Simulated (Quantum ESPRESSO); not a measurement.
# The band structure of WTe₂

A single layer of WTe₂ with a hexagonal cell, 3.6 Å from its lowest to its highest nuclei, a = 3.563 Å in the plane. The bands below were calculated in Quantum ESPRESSO with the PBE functional (a plane-wave cutoff of 1197 eV). Dots are the computed points. Zero is the top of the valence band.

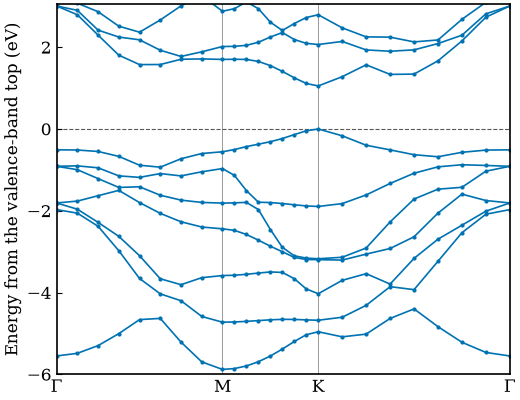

**Where on the path is the highest filled state?** At K.

**Where is the bottom of the conduction band?** At K.

**Is the gap on this path direct, and how large is it?** Direct, 1.05 eV.

PBE as a rule gives too small a gap, so the measured one is probably larger. Spin–orbit coupling is left out.

Measured cost of this study's runs, whether or not they are used above (Quantum ESPRESSO's pw.x, PBE, Te2W, 3 atoms, cutoff 88 Ry), all on 4 MPI ranks of Arm Neoverse V2, shared host:

| run | k-mesh | wall time |
| --- | --- | --- |
| SCF | 12×12×1 | 67 s |
| bands at fixed density | – | 19 s |

Each time is that of one step. Some steps read the files of earlier runs, which need not all be listed here.

[This study's Quantum ESPRESSO runs used version 7.5.]
